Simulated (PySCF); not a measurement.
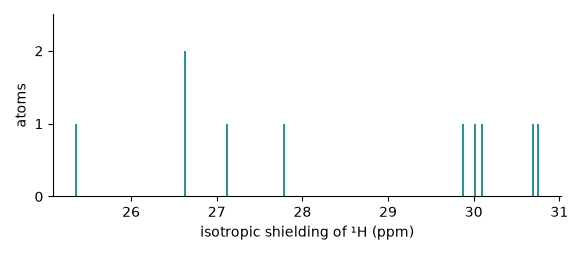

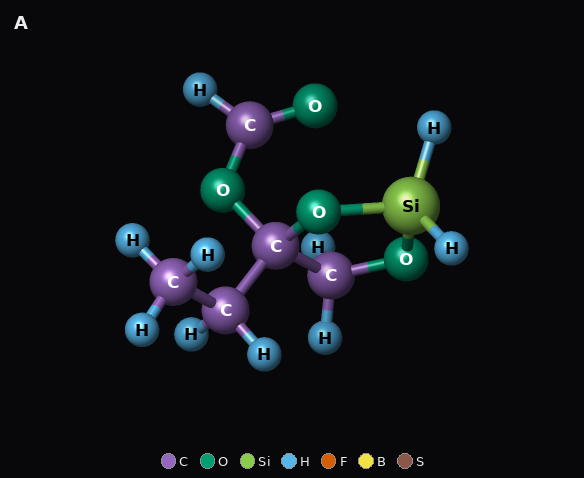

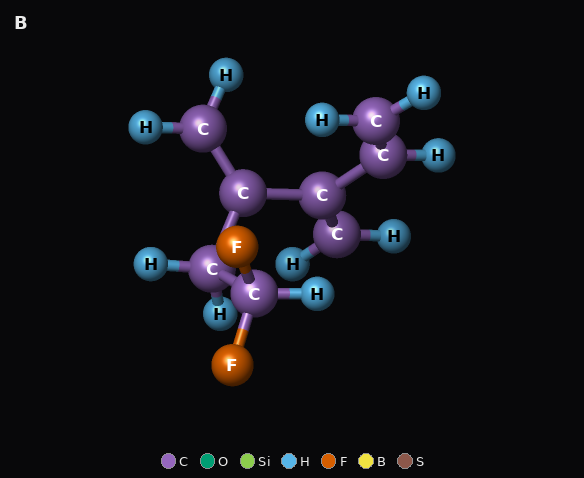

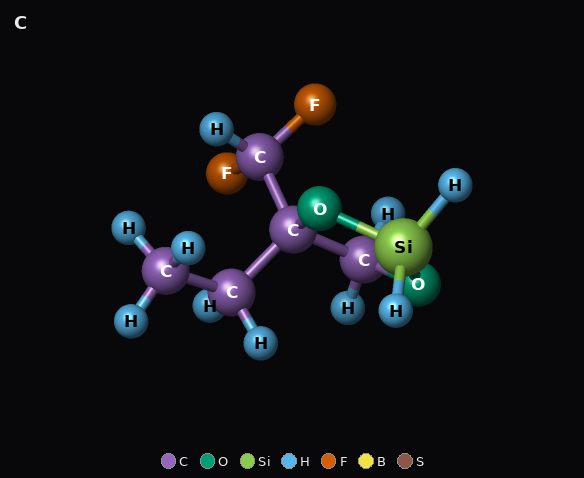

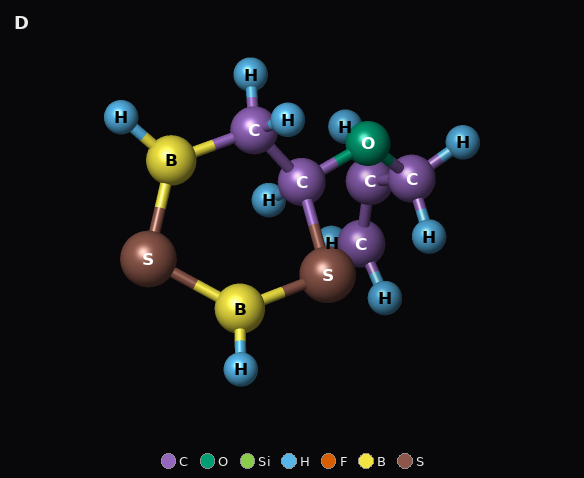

The sticks are computed shieldings of one of the molecules, for one fixed geometry (GFN2-xTB) with near-equal lines merged to their mean. Low shielding means a high chemical shift. Method: GIAO PBE0/pcSseg-1 NMR shielding, non-relativistic, gas phase (PySCF 2.14.0).

Which molecule gives this pattern?

C, `CC[C@]1(C(F)F)CO[SiH2]O1`. Its 10 H atoms give lines at 25.36, 26.63 (2 atoms), 27.11, 27.78, 29.88, 30.02, 30.10, 30.69, 30.75 ppm.

The geometry is semi-empirical. Around B, Si such bond lengths and angles can be off by a tenth of an ångström or more and by several degrees, and values that hang on the shape move with them.

Time and hardware: 4 timed runs behind this (PBE0/pcSseg-1 NMR shielding; inputs of 20 atoms) took 2.1 to 2.7 min of wall time each, on one thread of Intel Xeon at 2.5 GHz. The hosts were shared, so the times are rough.
